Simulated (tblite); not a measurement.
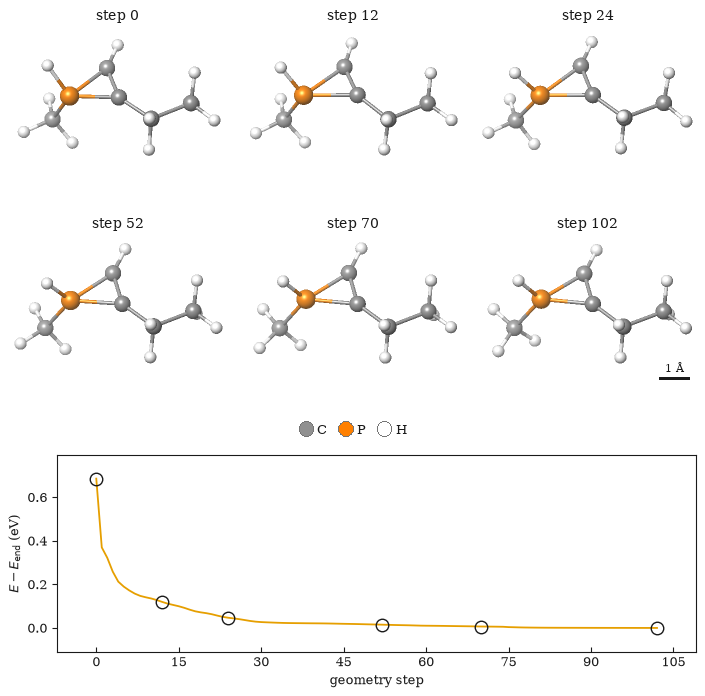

Frames of a relaxation of C5H10P (charge +1), marked on the history of the run. Style: ball-and-stick. Shown from a free direction.

All numbers below come from GFN2-xTB geometry optimisation, gas phase (tblite 0.8.0). 

What happens along the run?

Answer. The energy falls by 0.685 eV in 102 geometry steps. An H atom moves most after the best rigid fit: 0.90 Å. Largest moves by element: H 0.90 Å, P 0.40 Å, C 0.29 Å. Near-neighbour distances that change, for instance: C–P 1.691 → 1.801 Å, H–P 1.415 → 1.380 Å, C–C 1.429 → 1.460 Å, C–P 1.795 → 1.817 Å. Among the angles between lasting bonds that change: C–P–C 97.5° → 120.2°, C–P–H 99.2° → 115.6°, C–P–C 108.8° → 124.0°. From step 0 to 12: a C atom moves most (0.15 Å), energy −0.566 eV. From step 12 to 24: an H atom moves most (0.28 Å), energy −0.073 eV. From step 24 to 52: an H atom moves most (0.17 Å), energy −0.032 eV. From step 52 to 70: an H atom moves most (0.26 Å), energy −0.008 eV. From step 70 to 102: an H atom moves most (0.21 Å), energy −0.007 eV.

```csv
step,"E − E(0), eV"
0,0.0000
1,-0.3157
2,-0.3635
3,-0.4271
4,-0.4729
5,-0.4956
6,-0.5132
7,-0.5278
8,-0.5382
9,-0.5446
10,-0.5502
15,-0.5857
20,-0.6174
25,-0.6416
29,-0.6565
34,-0.6623
39,-0.6640
44,-0.6659
49,-0.6685
54,-0.6717
58,-0.6740
63,-0.6760
68,-0.6778
73,-0.6796
78,-0.6833
83,-0.6844
87,-0.6847
92,-0.6850
97,-0.6852
102,-0.6854
```

Timing: the GFN2-xTB geometry optimisation behind this (16 atoms in its input) took 0.88 s (wall time) on one thread of Arm Neoverse N1, with a peak memory of 0.18 GiB. The host was shared with other jobs, which can slow a run.
